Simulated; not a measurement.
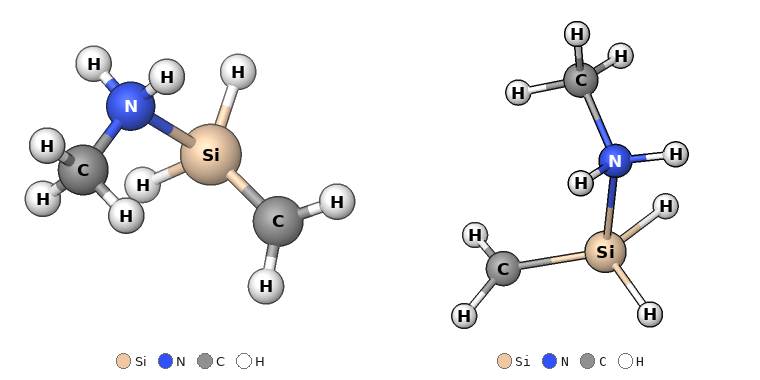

The picture comes from a calculation with the program.

Both panels show the same species.

Question: Count the atoms of each element.

Answer: C2H9NSi, 13 atoms: 2 carbon, 9 hydrogen, 1 nitrogen and 1 silicon.

Question: Count the bonded pairs by element.

Answer: 5 C–H, 2 N–H, 2 Si–H, 1 N–Si, 1 C–N, 1 C–Si. Sticks follow a distance rule.

Question: Which point group does it belong to?

Answer: C1.

A run of the PBE0-D4/def2-TZVP calculation behind this (13 atoms in its input) took 46 s of wall time on 4 threads of Arm Neoverse V2. The host was shared, and the program was a development build.
